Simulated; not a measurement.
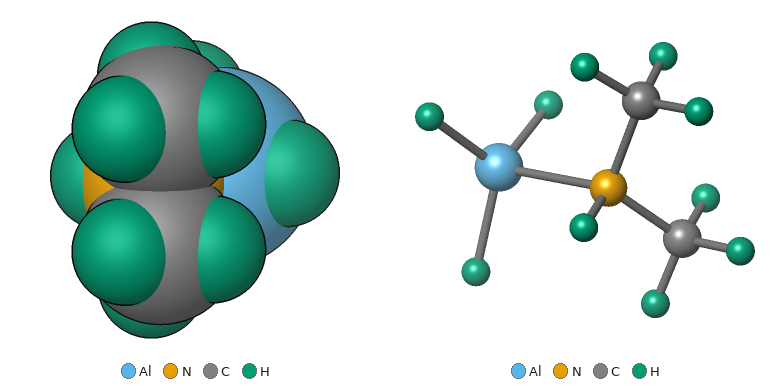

Two views of one molecule.

Give the formula.

Answer. C2H10AlN, 14 atoms: 2 carbon, 10 hydrogen, 1 aluminium and 1 nitrogen.

How many atoms are distinct by symmetry?

Answer. 9: 1 Al, 1 N, 2 C, 2 H, 1 H, 1 H, 2 H, 2 H, 2 H.

The parts below concern this one geometry. Atoms keep their numbers from picture to picture. The geometry was computed by an optimisation with PBE0-D4/def2-TZVP.

### Geometry

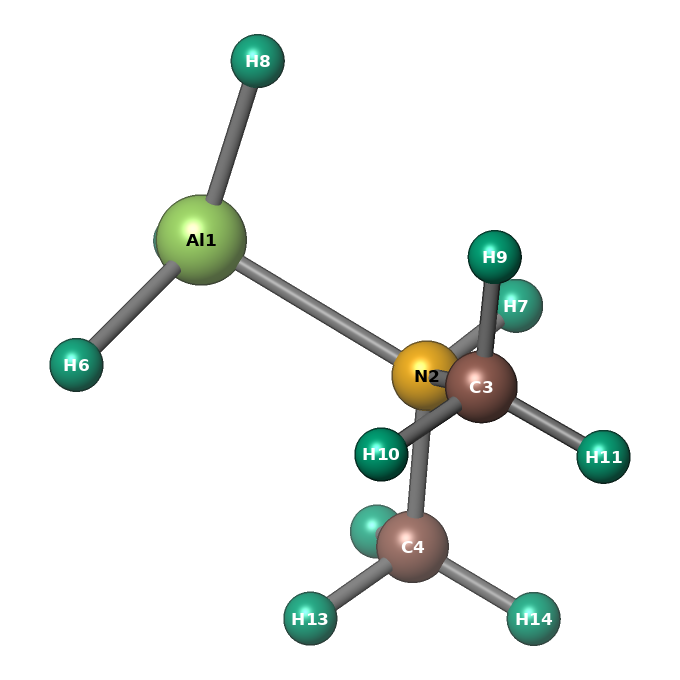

N2 lies behind C3. The molecule seen a little off the C3–N2 bond, C3 in front. Atoms fade into the background with distance from the viewer.

What is the torsion angle H9–C3–N2–Al1? The sign is positive where the front bond must turn clockwise to cover the back bond.

Answer. −57°, synclinal (gauche). The bonds about C3–N2 are staggered.

### Vibrations

Harmonic vibrations computed with RKS PBE0-D4/def2-TZVP at a stationary point of the same level.

List the wavenumbers.

Answer. 36 modes: 114, 200, 201, 219, 267, 362, 454, 514, 551, 756, 763, 769, 940, 1016, 1036, 1089, 1161, 1244, 1278, 1435, 1444, 1464, 1486, 1495, 1501, 1504, 1835, 1836, 1853, 3046, 3048, 3130, 3132, 3162, 3163, 3510 cm⁻¹.

### Charges

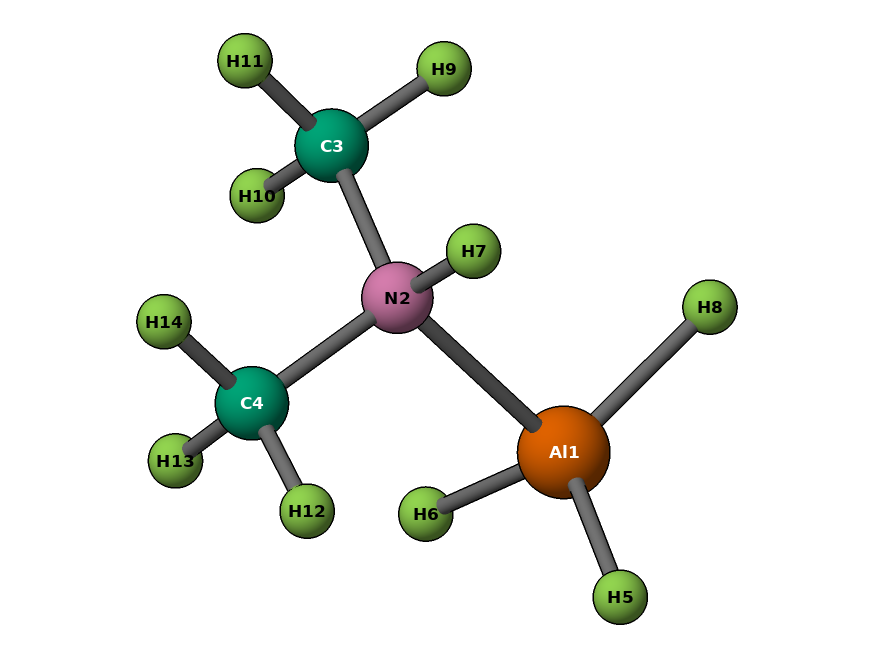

The questions are on Mulliken charges. Method: RKS PBE0-D4/def2-TZVP.

Which atom carries the highest charge (most positive or least negative)?

Answer. H7 (0.24 e).

And the lowest?

Answer. C3, C4 (−0.33 e).

Give the Mulliken charges atom by atom.

```csv
atom,value (e)
Al1,0.12
N2,−0.16
C3,−0.33
C4,−0.33
H5,−0.16
H6,−0.16
H7,0.24
H8,−0.16
H9,0.17
H10,0.16
H11,0.14
H12,0.17
H13,0.16
H14,0.14
```

### Thermal motion

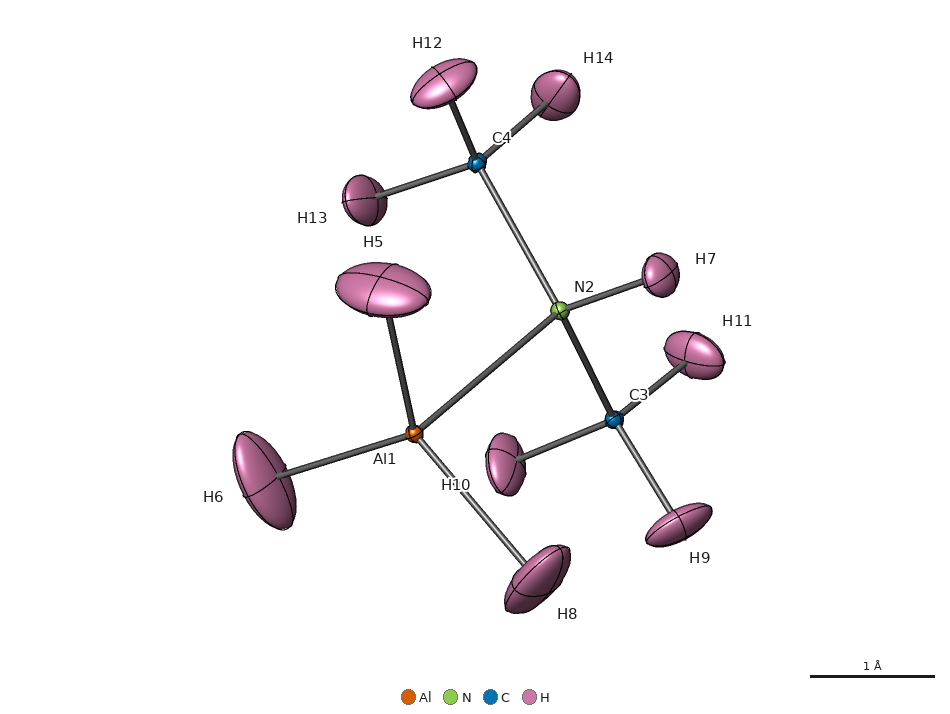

Displacement ellipsoids at the 50 % level, from the internal vibrations of the free molecule (harmonic, no overall translation or rotation; no half-axis is drawn under 0.075 Å). Vibrations computed with RKS PBE0-D4/def2-TZVP. Temperature: 100 K.

Give the displacement parameters, one line for each set of equivalent atoms.

| atom | U_eq (Å²) | rms amplitudes (Å) |
| --- | --- | --- |
| Al1 | 0.00071 | 0.014, 0.025, 0.036 |
| N2 | 0.0016 | 0.036, 0.039, 0.046 |
| C3, C4 | 0.0018 | 0.032, 0.037, 0.056 |
| H5, H8 | 0.0384 | 0.096, 0.178, 0.272 |
| H6 | 0.0409 | 0.095, 0.184, 0.283 |
| H7 | 0.0124 | 0.078, 0.114, 0.134 |
| H9, H12 | 0.0202 | 0.079, 0.130, 0.194 |
| H10, H13 | 0.0211 | 0.078, 0.135, 0.198 |
| H11, H14 | 0.0198 | 0.088, 0.128, 0.187 |

Mulliken values depend strongly on the basis set and can even reverse the polarity of a bond.

Wall time of the runs with 14 atoms in the input: PBE0-D4/def2-TZVP, 97 s; PBE0-D4/def2-TZVP vibrational analysis, 3.3 min. They ran on 4 threads of Arm Neoverse V1. Launch command: `dft run in.yaml --threads 4 --pin off --events-out ev --progress --plain --max-ram 9574MiB`. Each time covers all that its run computed. The hosts were shared, so the times are rough. The program was a development build.
